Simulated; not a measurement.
Molecular dynamics, with input and output: WH₃ClF₂ (part 1 of 3)

- system: WH₃ClF₂
- method: RKS PBE0/def2-SVP

It belongs to a series of runs on one base structure; here: dynamics from the start. Figures and captions count atoms from 1; the log counts them from 0 in places.

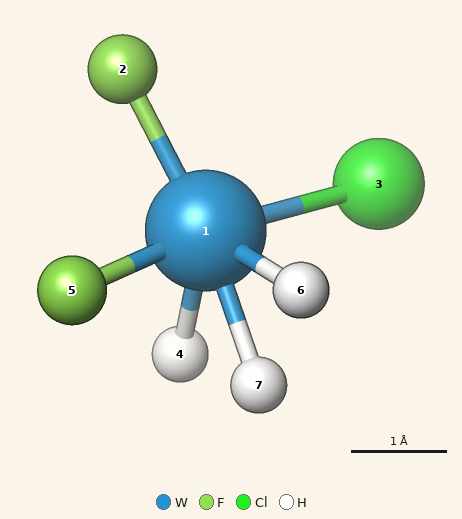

**Figure 1.** The structure as given in the input (ball-and-stick view, seen at a tilt; atoms are numbered from 1 in the order of the input). Sticks mark near contacts. Bond lengths as drawn: Cl–W 2.24 Å, F–W 1.84 to 1.91 Å and H–W 1.67 to 1.73 Å.

Key numbers

| quantity | value |
| --- | --- |
| outcome | finished |
| mean temperature over the second half | 152 K |
| trajectory | 100 steps, 25 fs |
| ensemble | nve |
| temperature in the input | 300.0 K |
| time step | 0.25 fs |
| potential energy (last step) | −19814.9799 eV |
| mean-field energy (last step) | −19814.9799 eV |
| largest force (length of the vector) (last step) | 1.211 eV/Å |
| hardware | 1 thread of Arm Neoverse V1, 24 GiB of memory available, shared host |
| wall time | 9.9 min |
| peak memory | 0.19 GiB |

Notes

So short a trajectory is not equilibrated.

Input
```yaml
crystal:
  periodic: [false, false, false]
  atoms:
    - { symbol: W, position_ang: [0.077712, 0.0, 0.327924] }
    - { symbol: F, position_ang: [-0.100668, 0.0, 2.230613] }
    - { symbol: Cl, position_ang: [2.310341, 0.0, 0.14598] }
    - { symbol: H, position_ang: [0.03668, 1.312836, -0.706411] }
    - { symbol: F, position_ang: [-1.760806, 0.0, 0.234047] }
    - { symbol: H, position_ang: [0.03668, -1.312836, -0.706411] }
    - { symbol: H, position_ang: [-0.05994, 0.0, -1.395742] }
basis:
  gaussian: { orbitals: def2-SVP }
hamiltonian:
  xc: pbe0
md:
  timestep: 0.25
  n_steps: 100
  ensemble: nve
  temperature: 300.0
  initial_velocities: maxwell_boltzmann
  seed: 35611
```

Launched with:
```bash
dft run input.yaml --threads 1 --pin off --max-ram 2048MiB --backend cpu --events-out ev --progress --plain --runs-dir out
```

Log
```
Engine: dft, aarch64-unknown-linux-gnu
Functional definition: PBE0
  parameter a = 0.25
  parameter kappa = 0.804
  parameter beta = 0.06672455060314922
  exchange = (1 - a)*pbe_x(kappa = kappa, mu = beta*pi^2/3) + a*exact_x
  correlation = pbe_c(beta = beta)
969 factors; integrals over basis functions are off by at most 3.4e-4 eV
mean field evaluation 1: about -19811.2831 eV, gradient 4.6e1 eV
mean field evaluation 2: about -19787.5553 eV, gradient 1.3e2 eV
mean field evaluation 4: about -19814.9358 eV, gradient 6.5e0 eV
mean field evaluation 8: about -19815.0685 eV, gradient 4.6e-1 eV
mean field evaluation 16: about -19815.0690 eV, gradient 1.6e-4 eV
mean field -19815.06902640 eV, -728.1903555839 hartree, gradient 3.7e-5 eV, S^2 0.000000; 0 other end points of the search recorded, 0 dependent functions left out
the calculation of the forces begins
reference -19815.06907555 eV, -728.1903573902 hartree; 26, 26 occupied and 67, 67 virtual orbitals, 969 factors
md step     0: t =     0.00 fs  T =   300.0 K  F+E_penalty+E_count = -19815.06902640 eV  E_kin = 0.193890 eV  conserved = -19814.87513640 eV  (33 SCF iters)
these checks for a lower state are left out or cut short: starts, cluster_reference, orbital_swaps, neighbouring_geometries, increment
969 factors; integrals over basis functions are off by at most 3.4e-4 eV
mean field -19815.06831346 eV, -728.1903293838 hartree, gradient 1.1e-5 eV, S^2 0.000000; 0 other end points of the search recorded, 0 dependent functions left out
the calculation of the forces begins
reference -19815.06836262 eV, -728.1903311907 hartree; 26, 26 occupied and 67, 67 virtual orbitals, 969 factors
md step     1: t =     0.25 fs  T =   298.9 K  F+E_penalty+E_count = -19815.06831346 eV  E_kin = 0.193176 eV  conserved = -19814.87513782 eV  (38 SCF iters)
[... from here on the SCF iterations and repeated set-up lines of each step are left out, up to the last step ...]
md step     2: t =     0.50 fs  T =   295.4 K  F+E_penalty+E_count = -19815.06603966 eV  E_kin = 0.190904 eV  conserved = -19814.87513546 eV  (38 SCF iters)
md step     3: t =     0.75 fs  T =   289.5 K  F+E_penalty+E_count = -19815.06225548 eV  E_kin = 0.187126 eV  conserved = -19814.87512914 eV  (38 SCF iters)
md step     4: t =     1.00 fs  T =   281.5 K  F+E_penalty+E_count = -19815.05707404 eV  E_kin = 0.181955 eV  conserved = -19814.87511890 eV  (37 SCF iters)
md step     5: t =     1.25 fs  T =   271.6 K  F+E_penalty+E_count = -19815.05067027 eV  E_kin = 0.175565 eV  conserved = -19814.87510498 eV  (38 SCF iters)
md step     6: t =     1.50 fs  T =   260.2 K  F+E_penalty+E_count = -19815.04327643 eV  E_kin = 0.168189 eV  conserved = -19814.87508787 eV  (37 SCF iters)
md step     7: t =     1.75 fs  T =   247.7 K  F+E_penalty+E_count = -19815.03517403 eV  E_kin = 0.160106 eV  conserved = -19814.87506831 eV  (37 SCF iters)
md step     8: t =     2.00 fs  T =   234.6 K  F+E_penalty+E_count = -19815.02668191 eV  E_kin = 0.151635 eV  conserved = -19814.87504725 eV  (38 SCF iters)
md step     9: t =     2.25 fs  T =   221.4 K  F+E_penalty+E_count = -19815.01814104 eV  E_kin = 0.143115 eV  conserved = -19814.87502582 eV  (37 SCF iters)
md step    10: t =     2.50 fs  T =   208.7 K  F+E_penalty+E_count = -19815.00989699 eV  E_kin = 0.134892 eV  conserved = -19814.87500542 eV  (37 SCF iters)
md step    11: t =     2.75 fs  T =   197.0 K  F+E_penalty+E_count = -19815.00227996 eV  E_kin = 0.127293 eV  conserved = -19814.87498691 eV  (37 SCF iters)
md step    12: t =     3.00 fs  T =   186.6 K  F+E_penalty+E_count = -19814.99558653 eV  E_kin = 0.120615 eV  conserved = -19814.87497162 eV  (37 SCF iters)
md step    13: t =     3.25 fs  T =   178.1 K  F+E_penalty+E_count = -19814.99006093 eV  E_kin = 0.115101 eV  conserved = -19814.87496039 eV  (37 SCF iters)
md step    14: t =     3.50 fs  T =   171.6 K  F+E_penalty+E_count = -19814.98588062 eV  E_kin = 0.110926 eV  conserved = -19814.87495416 eV  (37 SCF iters)
md step    15: t =     3.75 fs  T =   167.4 K  F+E_penalty+E_count = -19814.98314483 eV  E_kin = 0.108192 eV  conserved = -19814.87495319 eV  (37 SCF iters)
md step    16: t =     4.00 fs  T =   165.4 K  F+E_penalty+E_count = -19814.98186936 eV  E_kin = 0.106912 eV  conserved = -19814.87495746 eV  (37 SCF iters)
md step    17: t =     4.25 fs  T =   165.6 K  F+E_penalty+E_count = -19814.98198653 eV  E_kin = 0.107020 eV  conserved = -19814.87496659 eV  (31 SCF iters)
md step    18: t =     4.50 fs  T =   167.7 K  F+E_penalty+E_count = -19814.98335093 eV  E_kin = 0.108371 eV  conserved = -19814.87497991 eV  (37 SCF iters)
md step    19: t =     4.75 fs  T =   171.4 K  F+E_penalty+E_count = -19814.98575017 eV  E_kin = 0.110754 eV  conserved = -19814.87499645 eV  (37 SCF iters)
md step    20: t =     5.00 fs  T =   176.2 K  F+E_penalty+E_count = -19814.98891981 eV  E_kin = 0.113905 eV  conserved = -19814.87501521 eV  (37 SCF iters)
md step    21: t =     5.25 fs  T =   181.8 K  F+E_penalty+E_count = -19814.99256042 eV  E_kin = 0.117526 eV  conserved = -19814.87503478 eV  (38 SCF iters)
md step    22: t =     5.50 fs  T =   187.7 K  F+E_penalty+E_count = -19814.99635694 eV  E_kin = 0.121303 eV  conserved = -19814.87505403 eV  (38 SCF iters)
md step    23: t =     5.75 fs  T =   193.3 K  F+E_penalty+E_count = -19814.99999697 eV  E_kin = 0.124925 eV  conserved = -19814.87507198 eV  (37 SCF iters)
md step    24: t =     6.00 fs  T =   198.2 K  F+E_penalty+E_count = -19815.00318742 eV  E_kin = 0.128100 eV  conserved = -19814.87508762 eV  (37 SCF iters)
md step    25: t =     6.25 fs  T =   202.0 K  F+E_penalty+E_count = -19815.00566953 eV  E_kin = 0.130569 eV  conserved = -19814.87510040 eV  (37 SCF iters)
md step    26: t =     6.50 fs  T =   204.4 K  F+E_penalty+E_count = -19815.00722953 eV  E_kin = 0.132120 eV  conserved = -19814.87510978 eV  (38 SCF iters)
md step    27: t =     6.75 fs  T =   205.2 K  F+E_penalty+E_count = -19815.00770676 eV  E_kin = 0.132591 eV  conserved = -19814.87511558 eV  (36 SCF iters)
md step    28: t =     7.00 fs  T =   204.1 K  F+E_penalty+E_count = -19815.00699756 eV  E_kin = 0.131880 eV  conserved = -19814.87511765 eV  (36 SCF iters)
md step    29: t =     7.25 fs  T =   201.1 K  F+E_penalty+E_count = -19815.00505645 eV  E_kin = 0.129940 eV  conserved = -19814.87511621 eV  (36 SCF iters)
md step    30: t =     7.50 fs  T =   196.2 K  F+E_penalty+E_count = -19815.00189419 eV  E_kin = 0.126782 eV  conserved = -19814.87511173 eV  (36 SCF iters)
md step    31: t =     7.75 fs  T =   189.5 K  F+E_penalty+E_count = -19814.99757250 eV  E_kin = 0.122468 eV  conserved = -19814.87510406 eV  (36 SCF iters)
md step    32: t =     8.00 fs  T =   181.2 K  F+E_penalty+E_count = -19814.99219993 eV  E_kin = 0.117106 eV  conserved = -19814.87509424 eV  (36 SCF iters)
md step    33: t =     8.25 fs  T =   171.5 K  F+E_penalty+E_count = -19814.98592282 eV  E_kin = 0.110840 eV  conserved = -19814.87508271 eV  (36 SCF iters)
md step    34: t =     8.50 fs  T =   160.7 K  F+E_penalty+E_count = -19814.97891773 eV  E_kin = 0.103848 eV  conserved = -19814.87506975 eV  (31 SCF iters)
md step    35: t =     8.75 fs  T =   149.0 K  F+E_penalty+E_count = -19814.97138372 eV  E_kin = 0.096328 eV  conserved = -19814.87505580 eV  (37 SCF iters)
md step    36: t =     9.00 fs  T =   136.9 K  F+E_penalty+E_count = -19814.96353435 eV  E_kin = 0.088493 eV  conserved = -19814.87504172 eV  (36 SCF iters)
md step    37: t =     9.25 fs  T =   124.6 K  F+E_penalty+E_count = -19814.95558898 eV  E_kin = 0.080561 eV  conserved = -19814.87502778 eV  (36 SCF iters)
md step    38: t =     9.50 fs  T =   112.6 K  F+E_penalty+E_count = -19814.94776628 eV  E_kin = 0.072752 eV  conserved = -19814.87501435 eV  (36 SCF iters)
md step    39: t =     9.75 fs  T =   101.0 K  F+E_penalty+E_count = -19814.94027753 eV  E_kin = 0.065276 eV  conserved = -19814.87500182 eV  (36 SCF iters)
md step    40: t =    10.00 fs  T =    90.3 K  F+E_penalty+E_count = -19814.93332078 eV  E_kin = 0.058330 eV  conserved = -19814.87499047 eV  (36 SCF iters)
md step    41: t =    10.25 fs  T =    80.6 K  F+E_penalty+E_count = -19814.92707594 eV  E_kin = 0.052095 eV  conserved = -19814.87498070 eV  (36 SCF iters)
md step    42: t =    10.50 fs  T =    72.3 K  F+E_penalty+E_count = -19814.92170002 eV  E_kin = 0.046728 eV  conserved = -19814.87497245 eV  (36 SCF iters)
md step    43: t =    10.75 fs  T =    65.5 K  F+E_penalty+E_count = -19814.91732431 eV  E_kin = 0.042358 eV  conserved = -19814.87496604 eV  (37 SCF iters)
md step    44: t =    11.00 fs  T =    60.5 K  F+E_penalty+E_count = -19814.91405105 eV  E_kin = 0.039089 eV  conserved = -19814.87496157 eV  (38 SCF iters)
md step    45: t =    11.25 fs  T =    57.2 K  F+E_penalty+E_count = -19814.91195147 eV  E_kin = 0.036992 eV  conserved = -19814.87495915 eV  (38 SCF iters)
md step    46: t =    11.50 fs  T =    55.9 K  F+E_penalty+E_count = -19814.91106418 eV  E_kin = 0.036105 eV  conserved = -19814.87495876 eV  (38 SCF iters)
md step    47: t =    11.75 fs  T =    56.4 K  F+E_penalty+E_count = -19814.91139464 eV  E_kin = 0.036434 eV  conserved = -19814.87496053 eV  (38 SCF iters)
md step    48: t =    12.00 fs  T =    58.7 K  F+E_penalty+E_count = -19814.91291460 eV  E_kin = 0.037950 eV  conserved = -19814.87496436 eV  (38 SCF iters)
md step    49: t =    12.25 fs  T =    62.8 K  F+E_penalty+E_count = -19814.91556285 eV  E_kin = 0.040593 eV  conserved = -19814.87497020 eV  (38 SCF iters)
md step    50: t =    12.50 fs  T =    68.5 K  F+E_penalty+E_count = -19814.91924629 eV  E_kin = 0.044268 eV  conserved = -19814.87497793 eV  (38 SCF iters)
md step    51: t =    12.75 fs  T =    75.6 K  F+E_penalty+E_count = -19814.92384171 eV  E_kin = 0.048854 eV  conserved = -19814.87498729 eV  (32 SCF iters)
md step    52: t =    13.00 fs  T =    83.9 K  F+E_penalty+E_count = -19814.92919894 eV  E_kin = 0.054201 eV  conserved = -19814.87499832 eV  (38 SCF iters)
md step    53: t =    13.25 fs  T =    93.0 K  F+E_penalty+E_count = -19814.93514346 eV  E_kin = 0.060133 eV  conserved = -19814.87501061 eV  (38 SCF iters)
md step    54: t =    13.50 fs  T =   102.8 K  F+E_penalty+E_count = -19814.94148128 eV  E_kin = 0.066457 eV  conserved = -19814.87502386 eV  (38 SCF iters)
md step    55: t =    13.75 fs  T =   112.9 K  F+E_penalty+E_count = -19814.94800393 eV  E_kin = 0.072966 eV  conserved = -19814.87503772 eV  (38 SCF iters)
md step    56: t =    14.00 fs  T =   122.9 K  F+E_penalty+E_count = -19814.95449436 eV  E_kin = 0.079443 eV  conserved = -19814.87505177 eV  (38 SCF iters)
md step    57: t =    14.25 fs  T =   132.6 K  F+E_penalty+E_count = -19814.96073381 eV  E_kin = 0.085668 eV  conserved = -19814.87506554 eV  (38 SCF iters)
md step    58: t =    14.50 fs  T =   141.5 K  F+E_penalty+E_count = -19814.96650922 eV  E_kin = 0.091431 eV  conserved = -19814.87507841 eV  (37 SCF iters)
md step    59: t =    14.75 fs  T =   149.4 K  F+E_penalty+E_count = -19814.97162177 eV  E_kin = 0.096532 eV  conserved = -19814.87509012 eV  (38 SCF iters)
md step    60: t =    15.00 fs  T =   156.0 K  F+E_penalty+E_count = -19814.97589452 eV  E_kin = 0.100795 eV  conserved = -19814.87509992 eV  (38 SCF iters)
md step    61: t =    15.25 fs  T =   161.0 K  F+E_penalty+E_count = -19814.97918162 eV  E_kin = 0.104074 eV  conserved = -19814.87510751 eV  (38 SCF iters)
md step    62: t =    15.50 fs  T =   164.4 K  F+E_penalty+E_count = -19814.98137544 eV  E_kin = 0.106263 eV  conserved = -19814.87511211 eV  (36 SCF iters)
md step    63: t =    15.75 fs  T =   166.0 K  F+E_penalty+E_count = -19814.98241469 eV  E_kin = 0.107301 eV  conserved = -19814.87511347 eV  (36 SCF iters)
md step    64: t =    16.00 fs  T =   165.8 K  F+E_penalty+E_count = -19814.98228945 eV  E_kin = 0.107178 eV  conserved = -19814.87511137 eV  (36 SCF iters)
md step    65: t =    16.25 fs  T =   163.9 K  F+E_penalty+E_count = -19814.98104500 eV  E_kin = 0.105939 eV  conserved = -19814.87510569 eV  (36 SCF iters)
md step    66: t =    16.50 fs  T =   160.4 K  F+E_penalty+E_count = -19814.97878287 eV  E_kin = 0.103686 eV  conserved = -19814.87509655 eV  (36 SCF iters)
md step    67: t =    16.75 fs  T =   155.6 K  F+E_penalty+E_count = -19814.97565877 eV  E_kin = 0.100575 eV  conserved = -19814.87508413 eV  (36 SCF iters)
md step    68: t =    17.00 fs  T =   149.8 K  F+E_penalty+E_count = -19814.97187777 eV  E_kin = 0.096809 eV  conserved = -19814.87506922 eV  (36 SCF iters)
md step    69: t =    17.25 fs  T =   143.3 K  F+E_penalty+E_count = -19814.96768478 eV  E_kin = 0.092632 eV  conserved = -19814.87505244 eV  (31 SCF iters)
md step    70: t =    17.50 fs  T =   136.7 K  F+E_penalty+E_count = -19814.96335310 eV  E_kin = 0.088318 eV  conserved = -19814.87503472 eV  (38 SCF iters)
md step    71: t =    17.75 fs  T =   130.2 K  F+E_penalty+E_count = -19814.95916963 eV  E_kin = 0.084152 eV  conserved = -19814.87501718 eV  (37 SCF iters)
md step    72: t =    18.00 fs  T =   124.4 K  F+E_penalty+E_count = -19814.95541804 eV  E_kin = 0.080417 eV  conserved = -19814.87500078 eV  (38 SCF iters)
md step    73: t =    18.25 fs  T =   119.7 K  F+E_penalty+E_count = -19814.95236201 eV  E_kin = 0.077375 eV  conserved = -19814.87498662 eV  (37 SCF iters)
md step    74: t =    18.50 fs  T =   116.4 K  F+E_penalty+E_count = -19814.95022832 eV  E_kin = 0.075253 eV  conserved = -19814.87497567 eV  (37 SCF iters)
md step    75: t =    18.75 fs  T =   114.8 K  F+E_penalty+E_count = -19814.94919220 eV  E_kin = 0.074224 eV  conserved = -19814.87496867 eV  (37 SCF iters)
md step    76: t =    19.00 fs  T =   115.1 K  F+E_penalty+E_count = -19814.94936603 eV  E_kin = 0.074400 eV  conserved = -19814.87496607 eV  (37 SCF iters)
md step    77: t =    19.25 fs  T =   117.3 K  F+E_penalty+E_count = -19814.95079210 eV  E_kin = 0.075824 eV  conserved = -19814.87496799 eV  (37 SCF iters)
md step    78: t =    19.50 fs  T =   121.4 K  F+E_penalty+E_count = -19814.95344073 eV  E_kin = 0.078466 eV  conserved = -19814.87497445 eV  (38 SCF iters)
md step    79: t =    19.75 fs  T =   127.2 K  F+E_penalty+E_count = -19814.95721226 eV  E_kin = 0.082228 eV  conserved = -19814.87498459 eV  (37 SCF iters)
md step    80: t =    20.00 fs  T =   134.5 K  F+E_penalty+E_count = -19814.96194570 eV  E_kin = 0.086948 eV  conserved = -19814.87499784 eV  (37 SCF iters)
md step    81: t =    20.25 fs  T =   143.0 K  F+E_penalty+E_count = -19814.96742958 eV  E_kin = 0.092416 eV  conserved = -19814.87501328 eV  (37 SCF iters)
md step    82: t =    20.50 fs  T =   152.2 K  F+E_penalty+E_count = -19814.97341634 eV  E_kin = 0.098386 eV  conserved = -19814.87502991 eV  (38 SCF iters)
md step    83: t =    20.75 fs  T =   161.8 K  F+E_penalty+E_count = -19814.97963830 eV  E_kin = 0.104592 eV  conserved = -19814.87504672 eV  (37 SCF iters)
md step    84: t =    21.00 fs  T =   171.4 K  F+E_penalty+E_count = -19814.98582357 eV  E_kin = 0.110761 eV  conserved = -19814.87506266 eV  (37 SCF iters)
md step    85: t =    21.25 fs  T =   180.5 K  F+E_penalty+E_count = -19814.99171146 eV  E_kin = 0.116634 eV  conserved = -19814.87507706 eV  (38 SCF iters)
md step    86: t =    21.50 fs  T =   188.7 K  F+E_penalty+E_count = -19814.99706517 eV  E_kin = 0.121976 eV  conserved = -19814.87508920 eV  (32 SCF iters)
md step    87: t =    21.75 fs  T =   195.9 K  F+E_penalty+E_count = -19815.00168254 eV  E_kin = 0.126584 eV  conserved = -19814.87509862 eV  (37 SCF iters)
md step    88: t =    22.00 fs  T =   201.6 K  F+E_penalty+E_count = -19815.00540318 eV  E_kin = 0.130298 eV  conserved = -19814.87510489 eV  (38 SCF iters)
md step    89: t =    22.25 fs  T =   205.8 K  F+E_penalty+E_count = -19815.00811340 eV  E_kin = 0.133005 eV  conserved = -19814.87510809 eV  (38 SCF iters)
md step    90: t =    22.50 fs  T =   208.3 K  F+E_penalty+E_count = -19815.00974745 eV  E_kin = 0.134639 eV  conserved = -19814.87510857 eV  (38 SCF iters)
md step    91: t =    22.75 fs  T =   209.2 K  F+E_penalty+E_count = -19815.01028587 eV  E_kin = 0.135179 eV  conserved = -19814.87510640 eV  (38 SCF iters)
md step    92: t =    23.00 fs  T =   208.3 K  F+E_penalty+E_count = -19815.00975284 eV  E_kin = 0.134651 eV  conserved = -19814.87510175 eV  (37 SCF iters)
md step    93: t =    23.25 fs  T =   206.0 K  F+E_penalty+E_count = -19815.00821168 eV  E_kin = 0.133117 eV  conserved = -19814.87509506 eV  (37 SCF iters)
md step    94: t =    23.50 fs  T =   202.2 K  F+E_penalty+E_count = -19815.00575886 eV  E_kin = 0.130672 eV  conserved = -19814.87508674 eV  (38 SCF iters)
md step    95: t =    23.75 fs  T =   197.2 K  F+E_penalty+E_count = -19815.00251790 eV  E_kin = 0.127441 eV  conserved = -19814.87507733 eV  (36 SCF iters)
md step    96: t =    24.00 fs  T =   191.2 K  F+E_penalty+E_count = -19814.99863239 eV  E_kin = 0.123565 eV  conserved = -19814.87506700 eV  (36 SCF iters)
md step    97: t =    24.25 fs  T =   184.4 K  F+E_penalty+E_count = -19814.99426026 eV  E_kin = 0.119204 eV  conserved = -19814.87505625 eV  (36 SCF iters)
md step    98: t =    24.50 fs  T =   177.2 K  F+E_penalty+E_count = -19814.98956721 eV  E_kin = 0.114522 eV  conserved = -19814.87504542 eV  (36 SCF iters)
md step    99: t =    24.75 fs  T =   169.7 K  F+E_penalty+E_count = -19814.98472129 eV  E_kin = 0.109686 eV  conserved = -19814.87503497 eV  (36 SCF iters)
these checks for a lower state are left out or cut short: starts, cluster_reference, orbital_swaps, neighbouring_geometries, increment
969 factors; integrals over basis functions are off by at most 3.9e-4 eV
mean field -19814.97988741 eV, -728.1870797864 hartree, gradient 1.3e-5 eV, S^2 0.000000; 0 other end points of the search recorded, 0 dependent functions left out
the calculation of the forces begins
reference -19814.97993657 eV, -728.1870815931 hartree; 26, 26 occupied and 67, 67 virtual orbitals, 969 factors
969 factors; integrals over basis functions are off by at most 3.9e-4 eV
mean field evaluation 832: about -19814.9799 eV, gradient 1.0e-3 eV
mean field -19814.97988741 eV, -728.1870797864 hartree, gradient 1.3e-5 eV, S^2 0.000000; 1 other end points of the search recorded, 0 dependent functions left out
the calculation of the forces begins
reference -19814.97993657 eV, -728.1870815931 hartree; 26, 26 occupied and 67, 67 virtual orbitals, 969 factors
md step   100: t =    25.00 fs  T =   162.3 K  F+E_penalty+E_count = -19814.97988741 eV  E_kin = 0.104862 eV  conserved = -19814.87502502 eV  (32 SCF iters)
```
